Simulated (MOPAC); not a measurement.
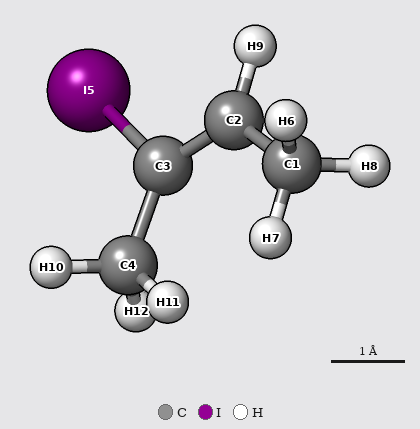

*The structure (ball-and-stick view, seen at a tilt; atoms are numbered from 1 in the order of the input).*

Bond lengths as drawn: C–C 1.34 to 1.49 Å, C–H 1.09 to 1.10 Å and C–I 2.13 Å.

Run report: C4H7I, excited-state calculation (part 1 of 2)

System: C4H7I, SMILES CC=C(C)I.
Method: INDO/S, RHF (MOPAC 23.2.5).

The geometry was optimised with PM7.

### Input file (job.mop)
```
indo maxci=800 c.i.=6 1scf wrtci=5 cis aux(precision=6) t=10m threads=1
C4H7I charge 0

C     -1.578221 +1    -0.340660 +1     0.327603 +1
C     -0.474035 +1     0.597441 +1     0.669550 +1
C      0.757062 +1     0.531603 +1     0.157073 +1
C      1.275551 +1    -0.448923 +1    -0.823811 +1
I      2.198159 +1     1.975113 +1     0.779343 +1
H     -2.443500 +1     0.204730 +1    -0.081242 +1
H     -1.301955 +1    -1.102169 +1    -0.413190 +1
H     -1.927895 +1    -0.876963 +1     1.224044 +1
H     -0.770638 +1     1.360833 +1     1.394399 +1
H      1.627691 +1     0.032128 +1    -1.751280 +1
H      0.507811 +1    -1.178391 +1    -1.127343 +1
H      2.118081 +1    -1.036422 +1    -0.422923 +1
```

Launch command:
```bash
mopac job.mop
```

### What the program printed
```
MOPAC v23.2.5
INDO CALCULATION RESULTS

 *  INDO       - The INDO Hamiltonian to be used
 *  MAXCI =  800 maximum CI states computed
 *  WRTCI =    5 maximum CI states printed
 *  CIS        - C.I. USES 1 ELECTRON EXCITATIONS ONLY
 *  C.I.=6     - 6 M.O.S TO BE USED IN C.I.
 *  1SCF       - DO 1 SCF AND THEN STOP
 *  THREADS=1  - MULTI-THREADING NOT USED
 *  AUX        - OUTPUT AUXILIARY INFORMATION
 *  WARNING: Specified print options may not behave as expected with INDO
indo maxci=800 c.i.=6 1scf wrtci=5 cis aux(precision=6) t=10m threads=1
 C4H7I charge 0

   ATOM   CHEMICAL          X               Y               Z
  NUMBER   SYMBOL      (ANGSTROMS)     (ANGSTROMS)     (ANGSTROMS)

     1       C         -1.57822100  *  -0.34066000  *   0.32760300  *
     2       C         -0.47403500  *   0.59744100  *   0.66955000  *
     3       C          0.75706200  *   0.53160300  *   0.15707300  *
     4       C          1.27555100  *  -0.44892300  *  -0.82381100  *
     5       I          2.19815900  *   1.97511300  *   0.77934300  *
     6       H         -2.44350000  *   0.20473000  *  -0.08124200  *
     7       H         -1.30195500  *  -1.10216900  *  -0.41319000  *
     8       H         -1.92789500  *  -0.87696300  *   1.22404400  *
     9       H         -0.77063800  *   1.36083300  *   1.39439900  *
    10       H          1.62769100  *   0.03212800  *  -1.75128000  *
    11       H          0.50781100  *  -1.17839100  *  -1.12734300  *
    12       H          2.11808100  *  -1.03642200  *  -0.42292300  *

          CARTESIAN COORDINATES

    NO.       ATOM           X           Y           Z

     1         C         -1.5782     -0.3407      0.3276
     2         C         -0.4740      0.5974      0.6696
     3         C          0.7571      0.5316      0.1571
     4         C          1.2756     -0.4489     -0.8238
     5         I          2.1982      1.9751      0.7793
     6         H         -2.4435      0.2047     -0.0812
     7         H         -1.3020     -1.1022     -0.4132
     8         H         -1.9279     -0.8770      1.2240
     9         H         -0.7706      1.3608      1.3944
    10         H          1.6277      0.0321     -1.7513
    11         H          0.5078     -1.1784     -1.1273
    12         H          2.1181     -1.0364     -0.4229

           Empirical Formula: C4 H7 I  =    12 atoms

      MOLECULAR POINT GROUP   :   Cs

      RHF CALCULATION, NO. OF DOUBLY OCCUPIED LEVELS = 15

 Summary of symmetry occupancy in each shell:

 SHELL
    1   15
    v   12
 TOTAL  27

                     MOLECULAR ORBITALS

    ROOT NO.    1           2           3           4           5           6

           -39.70742   -33.45082   -28.25643   -21.74271   -20.89332   -18.47190

  S  C   1   0.42501    -0.41989    -0.37748    -0.08465     0.07367    -0.03934
 PX  C   1   0.11018     0.00869     0.14207    -0.03863    -0.22453     0.23999
 PY  C   1   0.05339    -0.05273     0.10959     0.24124    -0.04975    -0.08882
 PZ  C   1   0.00174    -0.04591     0.03521     0.20861     0.04454    -0.16600

  S  C   2   0.48780    -0.23717     0.39957     0.23995    -0.10547     0.06757
 PX  C   2   0.01820     0.17681     0.27849    -0.28098     0.01438     0.03775
 PY  C   2  -0.09443     0.03219     0.13699     0.22054     0.10691    -0.05052
 PZ  C   2  -0.08267    -0.04018     0.00621     0.28238     0.08084    -0.05713

  S  C   3   0.42985     0.23877     0.37440    -0.29084     0.17179    -0.26475
 PX  C   3  -0.12359     0.14312    -0.21562     0.05438     0.24415    -0.23663
 PY  C   3  -0.09274    -0.11752     0.10609     0.10931     0.13212     0.08966
 PZ  C   3  -0.02835    -0.14776     0.16580     0.06783     0.01526     0.15811

  S  C   4   0.36029     0.55041    -0.22937     0.16815    -0.02331     0.00127
 PX  C   4  -0.08074     0.01562    -0.05551     0.25969     0.14940    -0.17230
 PY  C   4   0.04021     0.03667     0.08425    -0.15808     0.15141    -0.39413
 PZ  C   4   0.06237     0.02371     0.08855    -0.22334     0.06613    -0.25575

  S  I   5   0.02706     0.03384     0.07978    -0.02833     0.81696     0.48606
 PX  I   5  -0.01191    -0.00973    -0.04048     0.00076    -0.07107     0.04603
 PY  I   5  -0.01175    -0.01931    -0.02441     0.00563    -0.07875     0.07489
 PZ  I   5  -0.00500    -0.01189    -0.00451     0.00425    -0.03676     0.04287

  S  H   6   0.16512    -0.20729    -0.22341     0.01469     0.13417    -0.15544

  S  H   7   0.20719    -0.13835    -0.23196    -0.27294    -0.02312     0.20422

  S  H   8   0.16568    -0.20644    -0.22309     0.00886     0.13168    -0.15327

  S  H   9   0.16656    -0.14257     0.21259     0.41661     0.03676    -0.03002

  S  H  10   0.13445     0.25907    -0.14333     0.22273     0.03380    -0.01421

  S  H  11   0.19089     0.22204    -0.15389     0.04158    -0.18419     0.38405

  S  H  12   0.13457     0.25904    -0.14312     0.22250     0.03334    -0.01646

    ROOT NO.    7           8           9          10          11          12

           -17.49338   -17.34517   -16.55788   -14.84100   -14.00980   -10.91782

  S  C   1   0.00012    -0.00668    -0.00003     0.07441    -0.02648    -0.05151
 PX  C   1   0.14585    -0.38792    -0.13785     0.29404     0.21955    -0.13916
 PY  C   1  -0.28147    -0.37445     0.29535    -0.07324    -0.27328    -0.10769
 PZ  C   1   0.36223    -0.14221    -0.36443    -0.17364    -0.30123    -0.03485

  S  C   2   0.00214    -0.07435    -0.00032     0.07606     0.01020     0.04024
 PX  C   2   0.06621     0.42200    -0.03134     0.02641    -0.21744     0.15271
 PY  C   2  -0.17137     0.33092     0.06560    -0.17330     0.24772     0.11871
 PZ  C   2   0.19806     0.11694    -0.08088    -0.15126     0.28113     0.03906

  S  C   3  -0.00423     0.09791     0.00029    -0.03847    -0.03365    -0.14928
 PX  C   3   0.07643    -0.12341     0.03516    -0.10230     0.28563    -0.28824
 PY  C   3  -0.16799     0.23004    -0.07487     0.12340    -0.07698    -0.31365
 PZ  C   3   0.19891     0.23987     0.09059     0.13704    -0.16785    -0.14383

  S  C   4   0.00043    -0.01057    -0.00012    -0.05498     0.00878     0.05004
 PX  C   4   0.12668     0.10565     0.13868     0.55804    -0.07196     0.07057
 PY  C   4  -0.27782    -0.17419    -0.30439     0.11015     0.16718     0.14674
 PZ  C   4   0.34932    -0.16340     0.38066    -0.11707     0.16198     0.09126

  S  I   5   0.00836    -0.24080     0.00038    -0.02674    -0.03980     0.11664
 PX  I   5   0.00793    -0.09497     0.00367    -0.01425    -0.02650     0.52648
 PY  I   5  -0.00944    -0.05536    -0.00737    -0.02668    -0.05368     0.52481
 PZ  I   5   0.01475    -0.00841     0.00937    -0.01614    -0.03317     0.22556

  S  H   6  -0.32645     0.13006     0.33769    -0.15074    -0.20309     0.04722

  S  H   7  -0.01030     0.20198     0.00531     0.21015     0.41671     0.01829

  S  H   8   0.32492     0.14503    -0.34353    -0.14678    -0.18962     0.04625

  S  H   9  -0.00403     0.11553     0.00059    -0.17793     0.39090     0.10410

  S  H  10  -0.31198     0.06704    -0.35100     0.26919    -0.07186     0.04311

  S  H  11  -0.00064     0.07109     0.00027    -0.39972    -0.03921    -0.16303

  S  H  12   0.31043     0.08296     0.34907     0.26953    -0.07076     0.04213

    ROOT NO.   13          14          15          16          17          18

           -10.05924    -9.88804    -9.48956    -1.08611     0.89154     3.38962

  S  C   1   0.00005    -0.00768     0.00006     0.08489    -0.00015     0.55086
 PX  C   1  -0.02339    -0.01611    -0.03874     0.08981    -0.00888     0.08791
 PY  C   1   0.05079    -0.00693     0.08397     0.06780     0.01911     0.05480
 PZ  C   1  -0.06297     0.00050    -0.10421     0.02082    -0.02325     0.01154

  S  C   2   0.00000     0.01303    -0.00000    -0.15412    -0.00008    -0.48906
 PX  C   2   0.08511     0.02058     0.15793    -0.17992     0.19668     0.14338
 PY  C   2  -0.18362     0.00659    -0.34053    -0.02786    -0.42376     0.05502
 PZ  C   2   0.22795    -0.00232     0.42294     0.04522     0.52672    -0.00937

  S  C   3   0.00002    -0.00098    -0.00005     0.44809     0.00005     0.09737
 PX  C   3   0.09735    -0.01919     0.15716     0.36191    -0.19086    -0.24332
 PY  C   3  -0.20937     0.01281    -0.33834     0.36772     0.41042    -0.09186
 PZ  C   3   0.26091     0.01748     0.42136     0.16055    -0.51103     0.01689

  S  C   4  -0.00014    -0.01175    -0.00020    -0.14390    -0.00022     0.01735
 PX  C   4  -0.02790    -0.00270    -0.03735     0.03305     0.00801    -0.02309
 PY  C   4   0.06059    -0.02098     0.08128    -0.14629    -0.01683    -0.04497
 PZ  C   4  -0.07543    -0.01580    -0.10102    -0.12977     0.02099    -0.02749

  S  I   5  -0.00004     0.00002    -0.00002    -0.10765     0.00004     0.01792
 PX  I   5   0.24030     0.68050    -0.14247     0.39050     0.00823    -0.04301
 PY  I   5  -0.51817    -0.42370     0.30522     0.39113    -0.01807    -0.05185
 PZ  I   5   0.64370    -0.59513    -0.38018     0.16859     0.02231    -0.02561

  S  H   6   0.07587     0.00586     0.12986    -0.05610     0.09376    -0.24649

  S  H   7   0.00157    -0.00251     0.00272     0.01340     0.00218    -0.29254

  S  H   8  -0.07763     0.00568    -0.13283    -0.05462    -0.09580    -0.24750

  S  H   9  -0.00016    -0.00070    -0.00018    -0.02698     0.00009     0.35232

  S  H  10   0.08958    -0.00198     0.12909    -0.00558    -0.09365     0.01294

  S  H  11   0.00021     0.02141     0.00022     0.12399    -0.00036    -0.06523

  S  H  12  -0.08975    -0.00191    -0.12928    -0.00517     0.09427     0.01247

    ROOT NO.   19          20          21          22          23          24

             3.74181     4.71184     6.34735     6.50068     6.55959     6.65080

  S  C   1   0.18036    -0.35130     0.01303    -0.00035     0.00015    -0.01106
 PX  C   1  -0.05415     0.24324    -0.25919     0.19769    -0.05614    -0.32665
 PY  C   1  -0.06955     0.15957     0.24562    -0.41544     0.12127     0.24661
 PZ  C   1  -0.03709     0.03608     0.30536     0.49949    -0.15102     0.33354

  S  C   2   0.16377    -0.36795    -0.04736     0.00042    -0.00015     0.00903
 PX  C   2   0.05571    -0.06715     0.03703    -0.02025     0.01278     0.01069
 PY  C   2   0.05718    -0.18174    -0.02675     0.04162    -0.02703    -0.03454
 PZ  C   2   0.02578    -0.12113    -0.03680    -0.05209     0.03443    -0.03314

  S  C   3  -0.17375     0.11390    -0.00350    -0.00038     0.00032     0.00085
 PX  C   3   0.10848    -0.19148    -0.08630     0.00010    -0.02426     0.02663
 PY  C   3   0.24605     0.03731    -0.03608     0.00232     0.05023     0.01223
 PZ  C   3   0.15691     0.10156     0.00400    -0.00094    -0.06394    -0.00040

  S  C   4   0.61812     0.25987     0.01557     0.00049    -0.00027     0.01195
 PX  C   4   0.00680     0.05064     0.47951     0.05710     0.19350    -0.40391
 PY  C   4  -0.03043    -0.09276     0.24423    -0.11801    -0.40566    -0.21370
 PZ  C   4  -0.02697    -0.09322     0.01595     0.14874     0.50730    -0.01229

  S  I   5  -0.02145     0.00410     0.00482    -0.00012     0.00005     0.00014
 PX  I   5   0.06058    -0.00809    -0.01296     0.00035     0.00070     0.00188
 PY  I   5   0.05541    -0.01374    -0.00901     0.00006    -0.00196    -0.00204
 PZ  I   5   0.02193    -0.00803    -0.00244     0.00041     0.00229    -0.00232

  S  H   6  -0.11789     0.27910    -0.19152     0.47664    -0.13571    -0.21645

  S  H   7  -0.10588     0.24199     0.36092    -0.00075    -0.00334     0.44145

  S  H   8  -0.11663     0.27928    -0.19079    -0.47588     0.13885    -0.21635

  S  H   9  -0.18071     0.37614     0.03408     0.00032    -0.00020     0.00501

  S  H  10  -0.35009    -0.15775    -0.22548     0.14203     0.47314     0.18301

  S  H  11  -0.29930    -0.21960     0.41204     0.00164     0.00562    -0.39626

  S  H  12  -0.34983    -0.15792    -0.22166    -0.14433    -0.47863     0.17198

    ROOT NO.   25          26          27

             7.30642     8.71611    11.70254

  S  C   1  -0.00629     0.07249     0.07248
 PX  C   1  -0.03422     0.40239     0.23201
 PY  C   1  -0.02407     0.34978     0.19019
 PZ  C   1  -0.00805     0.13165     0.06663
```

The MOPAC run behind this (12 atoms in its input) took 0.04 s of wall time on one thread of Arm Neoverse N1. The host was shared with other jobs, which can slow a run.
